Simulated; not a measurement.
**Nudged elastic band of WH4ClO2F3 (part 1 of 2)**

The run: nudged elastic band of WH4ClO2F3. Method and program: RKS PBE0/def2-SVP.

The run did not end well. One setting was made poor on purpose. It belongs to a series of runs on one base structure; here: band between the two ends.

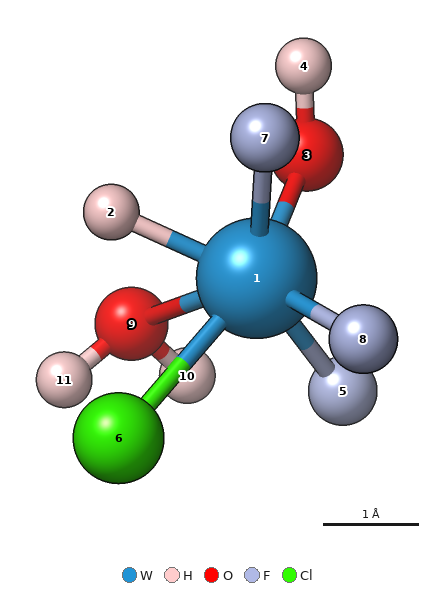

**Figure 1.** The structure as given in the input (ball-and-stick view, seen at a tilt; atoms are numbered from 1 in the order of the input). Sticks mark near contacts. Bond lengths as drawn: Cl–W 2.36 Å, F–W 1.87 to 1.90 Å, H–O 0.97 Å, H–W 1.68 Å and O–W 1.88 to 2.30 Å.

**What the run reported**

```tsv
quantity	value
outcome	not converged
barrier, forward (band not converged)	0.027 eV
barrier, backward	0.477 eV
hardware	4 threads of Arm Neoverse V2, 24 GiB of memory available, shared host
wall time	3.2 min (CPU time 12 min)
peak memory	0.45 GiB
```

The run did not converge: “NEB band did not converge after 60 iterations: max|band force component| = 1.03e0 eV/Å (threshold 5.0e-2); raise `neb.max_iterations` in a new run, which can start from the last band evaluated (`neb.initial_path`, with `crystal.atoms` and `neb.final_atoms` set to its first and last images), add images, or start from endpoints closer to local minima …” Its last values are not results. A deliberately poor setting: few images.

**The input**
```yaml
crystal:
  periodic: [false, false, false]
  atoms:
    - { symbol: W, position_ang: [-0.14026, -0.104671, -0.256291] }
    - { symbol: H, position_ang: [-0.55633, -0.97473, 1.119671] }
    - { symbol: O, position_ang: [1.43162, 0.421772, 0.621909] }
    - { symbol: H, position_ang: [2.068136, -0.251525, 0.897835] }
    - { symbol: F, position_ang: [-0.238067, 1.727021, -0.738468] }
    - { symbol: Cl, position_ang: [-2.482246, -0.405191, -0.388442] }
    - { symbol: F, position_ang: [0.79304, -1.737182, -0.352872] }
    - { symbol: F, position_ang: [-0.214371, -0.47552, -2.083573] }
    - { symbol: O, position_ang: [-0.936754, 1.135495, 1.504353] }
    - { symbol: H, position_ang: [-0.872733, 2.04723, 1.170716] }
    - { symbol: H, position_ang: [-1.884837, 0.944102, 1.587262] }
basis:
  gaussian: { orbitals: def2-SVP }
hamiltonian:
  xc: pbe0
neb:
  order_check: false
  images: 1
  f_tol: 0.05
  max_iterations: 60
  climbing: true
  final_atoms:
    - { symbol: W, position_ang: [-0.53485496, 0.59434065, -0.44027047] }
    - { symbol: H, position_ang: [0.75149285, -1.83422573, 2.17182942] }
    - { symbol: O, position_ang: [0.98788372, 0.42201311, 0.59728391] }
    - { symbol: H, position_ang: [1.25141852, -0.26503243, 1.22945016] }
    - { symbol: F, position_ang: [0.24131011, 1.93833587, -1.45222445] }
    - { symbol: Cl, position_ang: [-2.55728467, 0.53228993, -1.60844868] }
    - { symbol: F, position_ang: [-1.14149497, -0.88726893, 0.53843791] }
    - { symbol: F, position_ang: [0.05243728, -0.57930882, -1.75934981] }
    - { symbol: O, position_ang: [-1.35955251, 1.83445585, 0.65711682] }
    - { symbol: H, position_ang: [-2.17762424, 2.34249518, 0.68510169] }
    - { symbol: H, position_ang: [1.45346687, -1.77129367, 2.4631735] }
  initial_path:
    images:
      - { positions_ang: [[-0.14026, -0.104671, -0.256291], [-0.55633, -0.97473, 1.119671], [1.43162, 0.421772, 0.621909], [2.068136, -0.251525, 0.897835], [-0.238067, 1.727021, -0.738468], [-2.482246, -0.405191, -0.388442], [0.79304, -1.737182, -0.352872], [-0.214371, -0.47552, -2.083573], [-0.936754, 1.135495, 1.504353], [-0.872733, 2.04723, 1.170716], [-1.884837, 0.944102, 1.587262]] }
      - { positions_ang: [[0.03802098, 0.02953354, 0.01996445], [-0.21592614, -0.14783182, 2.06665749], [1.96262275, 0.06272185, 0.26163896], [2.32572565, -0.87808274, 0.20523763], [-0.01301824, 1.87245822, 0.17333857], [-2.33300903, -0.01135309, -0.27776858], [0.0890602, -1.81339114, -0.13340967], [0.26497856, 0.18804848, -1.80920566], [-1.67156257, 1.33943019, 0.63570283], [-2.47484237, 1.13957191, 0.05711752], [-1.0048518, 0.54569559, 1.88282647]] }
      - { positions_ang: [[-0.53485496, 0.59434065, -0.44027047], [0.75149285, -1.83422573, 2.17182942], [0.98788372, 0.42201311, 0.59728391], [1.25141852, -0.26503243, 1.22945016], [0.24131011, 1.93833587, -1.45222445], [-2.55728467, 0.53228993, -1.60844868], [-1.14149497, -0.88726893, 0.53843791], [0.05243728, -0.57930882, -1.75934981], [-1.35955251, 1.83445585, 0.65711682], [-2.17762424, 2.34249518, 0.68510169], [1.45346687, -1.77129367, 2.4631735]] }
```

Command:
```bash
dft run input.yaml --threads 4 --pin off --max-ram 5120MiB --backend cpu --events-out ev --progress --plain --runs-dir out
```

**Output**
```
Engine: dft, aarch64-unknown-linux-gnu
Functional definition: PBE0
  parameter a = 0.25
  parameter kappa = 0.804
  parameter beta = 0.06672455060314922
  exchange = (1 - a)*pbe_x(kappa = kappa, mu = beta*pi^2/3) + a*exact_x
  correlation = pbe_c(beta = beta)
1448 factors; integrals over basis functions are off by at most 5.0e-4 eV
mean field evaluation 1: about -26620.3234 eV, gradient 8.6e1 eV
mean field evaluation 2: about -26483.7093 eV, gradient 2.7e2 eV
mean field evaluation 4: about -26632.8425 eV, gradient 2.0e1 eV
mean field evaluation 8: about -26633.5084 eV, gradient 6.3e-1 eV
mean field evaluation 16: about -26633.6238 eV, gradient 1.4e-3 eV
mean field -26633.62379489 eV, -978.7676215437 hartree, gradient 5.0e-5 eV, S^2 0.000000; 0 other end points of the search recorded, 0 dependent functions left out
the calculation of the forces begins
reference -26633.62384914 eV, -978.7676235373 hartree; 39, 39 occupied and 101, 101 virtual orbitals, 1448 factors
1442 factors; integrals over basis functions are off by at most 4.7e-4 eV
mean field evaluation 32: about -26634.0734 eV, gradient 3.0e-1 eV
mean field -26634.07362505 eV, -978.7841524970 hartree, gradient 6.2e-5 eV, S^2 0.000000; 0 other end points of the search recorded, 0 dependent functions left out
the calculation of the forces begins
reference -26634.07367861 eV, -978.7841544655 hartree; 39, 39 occupied and 101, 101 virtual orbitals, 1442 factors
NEB end point (image 0): max|allowed force component| = 2.018e-2 eV/Å (the criterion of neb.relax_end_points is 1.000e-2)
NEB end point (image 2): max|allowed force component| = 1.008e-2 eV/Å (the criterion of neb.relax_end_points is 1.000e-2)
1450 factors; integrals over basis functions are off by at most 1.3e-3 eV
mean field evaluation 64: about -26621.2504 eV, gradient 4.2e-3 eV
mean field -26621.25040309 eV, -978.3129077819 hartree, gradient 6.3e-5 eV, S^2 0.000000; 2 other end points of the search recorded, 0 dependent functions left out
the calculation of the forces begins
reference -26621.25045699 eV, -978.3129097628 hartree; 39, 39 occupied and 101, 101 virtual orbitals, 1450 factors
NEB iter   1: max|band force component| = 1.591e1 eV/Å  barrier→ = 12.3734 eV  barrier← = 12.8232 eV  Δτ_max = 0.1382 Å  (134 SCF iters)
these checks for a lower state are left out or cut short: starts, cluster_reference, orbital_swaps, neighbouring_geometries, increment
1451 factors; integrals over basis functions are off by at most 8.3e-4 eV
mean field -26624.98619408 eV, -978.4501955684 hartree, gradient 2.0e-5 eV, S^2 0.000000; 0 other end points of the search recorded, 0 dependent functions left out
the calculation of the forces begins
reference -26624.98624784 eV, -978.4501975441 hartree; 39, 39 occupied and 101, 101 virtual orbitals, 1451 factors
NEB iter   2: max|band force component| = 1.167e1 eV/Å  barrier→ = 8.6376 eV  barrier← = 9.0874 eV  Δτ_max = 0.1984 Å  (65 SCF iters)
[... from here on the SCF iterations and repeated set-up lines of each step are left out, up to the last step ...]
NEB iter   3: max|band force component| = 7.095e0 eV/Å  barrier→ = 5.6708 eV  barrier← = 6.1207 eV  Δτ_max = 0.2000 Å  (58 SCF iters)
NEB iter   4: max|band force component| = 5.488e0 eV/Å  barrier→ = 3.7783 eV  barrier← = 4.2281 eV  Δτ_max = 0.2000 Å  (49 SCF iters)
NEB iter   5: max|band force component| = 4.214e0 eV/Å  barrier→ = 2.4943 eV  barrier← = 2.9441 eV  Δτ_max = 0.2000 Å  (47 SCF iters)
NEB iter   6: max|band force component| = 3.161e0 eV/Å  barrier→ = 1.6795 eV  barrier← = 2.1293 eV  Δτ_max = 0.1991 Å  (40 SCF iters)
NEB iter   7: max|band force component| = 2.393e0 eV/Å  barrier→ = 1.2516 eV  barrier← = 1.7014 eV  Δτ_max = 0.1997 Å  (40 SCF iters)
NEB iter   8: max|band force component| = 2.105e0 eV/Å  barrier→ = 0.8058 eV  barrier← = 1.2556 eV  Δτ_max = 0.1994 Å  (40 SCF iters)
NEB iter   9: max|band force component| = 7.482e-1 eV/Å  barrier→ = 0.4212 eV  barrier← = 0.8710 eV  Δτ_max = 0.1995 Å  (40 SCF iters)
NEB iter  10: max|band force component| = 1.969e0 eV/Å  barrier→ = 0.2113 eV  barrier← = 0.6611 eV  Δτ_max = 0.0998 Å  (39 SCF iters)
NEB iter  11: max|band force component| = 4.613e-1 eV/Å  barrier→ = -0.0043 eV  barrier← = 0.4455 eV  CI = image 1  Δτ_max = 0.1987 Å  (34 SCF iters)
NEB iter  12: max|band force component| = 1.160e0 eV/Å  barrier→ = 0.1070 eV  barrier← = 0.5568 eV  CI = image 1  Δτ_max = 0.0980 Å  (34 SCF iters)
NEB iter  13: max|band force component| = 1.037e0 eV/Å  barrier→ = 0.0582 eV  barrier← = 0.5081 eV  CI = image 1  Δτ_max = 0.1907 Å  (35 SCF iters)
NEB iter  14: max|band force component| = 1.048e0 eV/Å  barrier→ = -0.0551 eV  barrier← = 0.3948 eV  CI = image 1  Δτ_max = 0.1976 Å  (34 SCF iters)
NEB iter  15: max|band force component| = 9.314e-1 eV/Å  barrier→ = -0.1430 eV  barrier← = 0.3069 eV  CI = image 1  Δτ_max = 0.2000 Å  (34 SCF iters)
NEB iter  16: max|band force component| = 6.040e-1 eV/Å  barrier→ = -0.2358 eV  barrier← = 0.2140 eV  CI = image 1  Δτ_max = 0.1968 Å  (35 SCF iters)
NEB iter  17: max|band force component| = 5.532e-1 eV/Å  barrier→ = -0.2720 eV  barrier← = 0.1779 eV  CI = image 1  Δτ_max = 0.1891 Å  (40 SCF iters)
NEB iter  18: max|band force component| = 4.077e-1 eV/Å  barrier→ = -0.3374 eV  barrier← = 0.1124 eV  CI = image 1  Δτ_max = 0.1994 Å  (34 SCF iters)
NEB iter  19: max|band force component| = 4.356e-1 eV/Å  barrier→ = -0.3512 eV  barrier← = 0.0987 eV  CI = image 1  Δτ_max = 0.1996 Å  (34 SCF iters)
NEB iter  20: max|band force component| = 3.194e-1 eV/Å  barrier→ = -0.3592 eV  barrier← = 0.0906 eV  CI = image 1  Δτ_max = 0.2000 Å  (34 SCF iters)
NEB iter  21: max|band force component| = 4.415e-1 eV/Å  barrier→ = -0.3546 eV  barrier← = 0.0952 eV  CI = image 1  Δτ_max = 0.2000 Å  (34 SCF iters)
NEB iter  22: max|band force component| = 5.117e-1 eV/Å  barrier→ = -0.3364 eV  barrier← = 0.1134 eV  CI = image 1  Δτ_max = 0.2000 Å  (32 SCF iters)
NEB iter  23: max|band force component| = 5.847e-1 eV/Å  barrier→ = -0.3038 eV  barrier← = 0.1461 eV  CI = image 1  Δτ_max = 0.1997 Å  (33 SCF iters)
NEB iter  24: max|band force component| = 7.339e-1 eV/Å  barrier→ = -0.2687 eV  barrier← = 0.1811 eV  CI = image 1  Δτ_max = 0.2000 Å  (34 SCF iters)
NEB iter  25: max|band force component| = 1.009e0 eV/Å  barrier→ = -0.2071 eV  barrier← = 0.2428 eV  CI = image 1  Δτ_max = 0.1997 Å  (34 SCF iters)
NEB iter  26: max|band force component| = 1.252e0 eV/Å  barrier→ = -0.1518 eV  barrier← = 0.2980 eV  CI = image 1  Δτ_max = 0.1988 Å  (34 SCF iters)
NEB iter  27: max|band force component| = 1.486e0 eV/Å  barrier→ = -0.1310 eV  barrier← = 0.3188 eV  CI = image 1  Δτ_max = 0.2000 Å  (33 SCF iters)
NEB iter  28: max|band force component| = 1.251e0 eV/Å  barrier→ = -0.2248 eV  barrier← = 0.2251 eV  CI = image 1  Δτ_max = 0.1989 Å  (34 SCF iters)
NEB iter  29: max|band force component| = 1.156e0 eV/Å  barrier→ = -0.2161 eV  barrier← = 0.2338 eV  CI = image 1  Δτ_max = 0.1987 Å  (34 SCF iters)
NEB iter  30: max|band force component| = 1.072e0 eV/Å  barrier→ = -0.2137 eV  barrier← = 0.2361 eV  CI = image 1  Δτ_max = 0.1997 Å  (34 SCF iters)
NEB iter  31: max|band force component| = 1.516e0 eV/Å  barrier→ = -0.1359 eV  barrier← = 0.3139 eV  CI = image 1  Δτ_max = 0.0990 Å  (33 SCF iters)
NEB iter  32: max|band force component| = 1.584e0 eV/Å  barrier→ = -0.1471 eV  barrier← = 0.3028 eV  CI = image 1  Δτ_max = 0.1958 Å  (35 SCF iters)
NEB iter  33: max|band force component| = 1.452e0 eV/Å  barrier→ = -0.1366 eV  barrier← = 0.3133 eV  CI = image 1  Δτ_max = 0.1987 Å  (35 SCF iters)
NEB iter  34: max|band force component| = 1.286e0 eV/Å  barrier→ = -0.0944 eV  barrier← = 0.3554 eV  CI = image 1  Δτ_max = 0.1994 Å  (34 SCF iters)
NEB iter  35: max|band force component| = 1.252e0 eV/Å  barrier→ = -0.0170 eV  barrier← = 0.4329 eV  CI = image 1  Δτ_max = 0.2000 Å  (34 SCF iters)
NEB iter  36: max|band force component| = 1.382e0 eV/Å  barrier→ = 0.0298 eV  barrier← = 0.4796 eV  CI = image 1  Δτ_max = 0.2000 Å  (33 SCF iters)
NEB iter  37: max|band force component| = 2.464e0 eV/Å  barrier→ = 0.4216 eV  barrier← = 0.8714 eV  CI = image 1  Δτ_max = 0.1001 Å  (36 SCF iters)
NEB iter  38: max|band force component| = 2.196e0 eV/Å  barrier→ = 0.3059 eV  barrier← = 0.7557 eV  CI = image 1  Δτ_max = 0.2000 Å  (37 SCF iters)
NEB iter  39: max|band force component| = 1.657e0 eV/Å  barrier→ = 0.4404 eV  barrier← = 0.8902 eV  CI = image 1  Δτ_max = 0.2000 Å  (35 SCF iters)
NEB iter  40: max|band force component| = 2.063e0 eV/Å  barrier→ = 0.6260 eV  barrier← = 1.0759 eV  CI = image 1  Δτ_max = 0.1962 Å  (35 SCF iters)
NEB iter  41: max|band force component| = 1.384e0 eV/Å  barrier→ = 0.2522 eV  barrier← = 0.7020 eV  CI = image 1  Δτ_max = 0.1997 Å  (34 SCF iters)
NEB iter  42: max|band force component| = 1.752e0 eV/Å  barrier→ = 0.4606 eV  barrier← = 0.9104 eV  CI = image 1  Δτ_max = 0.2000 Å  (34 SCF iters)
NEB iter  43: max|band force component| = 1.113e0 eV/Å  barrier→ = 0.0962 eV  barrier← = 0.5461 eV  CI = image 1  Δτ_max = 0.1989 Å  (34 SCF iters)
NEB iter  44: max|band force component| = 1.030e0 eV/Å  barrier→ = 0.0574 eV  barrier← = 0.5073 eV  CI = image 1  Δτ_max = 0.1972 Å  (33 SCF iters)
NEB iter  45: max|band force component| = 1.001e0 eV/Å  barrier→ = 0.0746 eV  barrier← = 0.5244 eV  CI = image 1  Δτ_max = 0.2000 Å  (34 SCF iters)
NEB iter  46: max|band force component| = 9.014e-1 eV/Å  barrier→ = 0.0362 eV  barrier← = 0.4860 eV  CI = image 1  Δτ_max = 0.2000 Å  (35 SCF iters)
NEB iter  47: max|band force component| = 8.805e-1 eV/Å  barrier→ = 0.0772 eV  barrier← = 0.5270 eV  CI = image 1  Δτ_max = 0.2000 Å  (35 SCF iters)
NEB iter  48: max|band force component| = 1.055e0 eV/Å  barrier→ = 0.2234 eV  barrier← = 0.6732 eV  CI = image 1  Δτ_max = 0.1993 Å  (35 SCF iters)
NEB iter  49: max|band force component| = 9.504e-1 eV/Å  barrier→ = -0.0013 eV  barrier← = 0.4485 eV  CI = image 1  Δτ_max = 0.2000 Å  (34 SCF iters)
NEB iter  50: max|band force component| = 9.115e-1 eV/Å  barrier→ = -0.0726 eV  barrier← = 0.3773 eV  CI = image 1  Δτ_max = 0.1996 Å  (35 SCF iters)
NEB iter  51: max|band force component| = 1.343e0 eV/Å  barrier→ = -0.0384 eV  barrier← = 0.4114 eV  CI = image 1  Δτ_max = 0.1940 Å  (34 SCF iters)
NEB iter  52: max|band force component| = 1.803e0 eV/Å  barrier→ = 0.0798 eV  barrier← = 0.5296 eV  CI = image 1  Δτ_max = 0.1906 Å  (35 SCF iters)
NEB iter  53: max|band force component| = 1.666e0 eV/Å  barrier→ = 0.1141 eV  barrier← = 0.5639 eV  CI = image 1  Δτ_max = 0.1997 Å  (34 SCF iters)
```
